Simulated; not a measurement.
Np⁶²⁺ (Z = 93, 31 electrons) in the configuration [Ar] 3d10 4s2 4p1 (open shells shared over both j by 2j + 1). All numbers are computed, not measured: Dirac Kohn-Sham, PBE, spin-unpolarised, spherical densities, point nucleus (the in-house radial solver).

Wanted: the radial probability densities P² (large components) of 4s and 3p3/2, each times its occupation.

3p3/2: outer maximum at 0.141 bohr, ⟨r⟩ = 0.150 bohr, 1 node, eigenvalue −7925 eV; 4s: outer maximum at 0.280 bohr, ⟨r⟩ = 0.281 bohr, 3 nodes, eigenvalue −4564 eV.

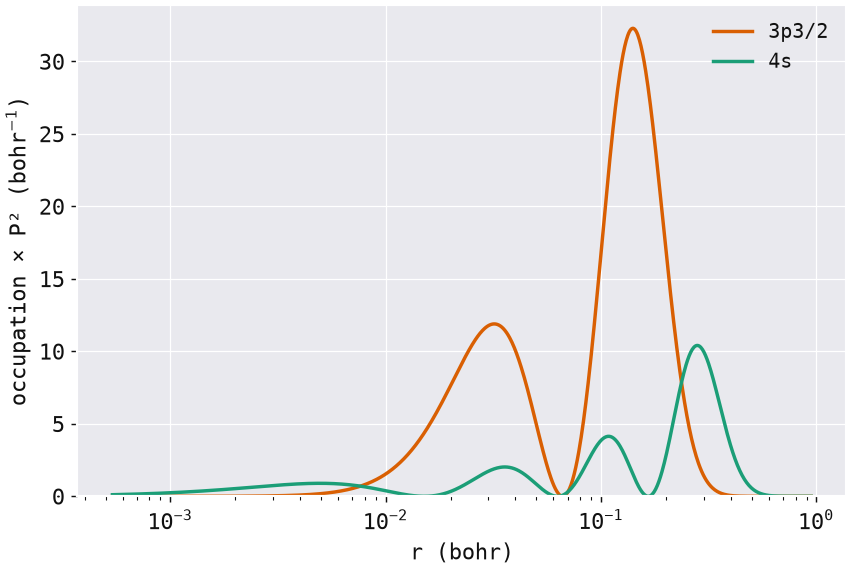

The run behind this took 0.07 s (wall time) on one thread (processor not recorded).
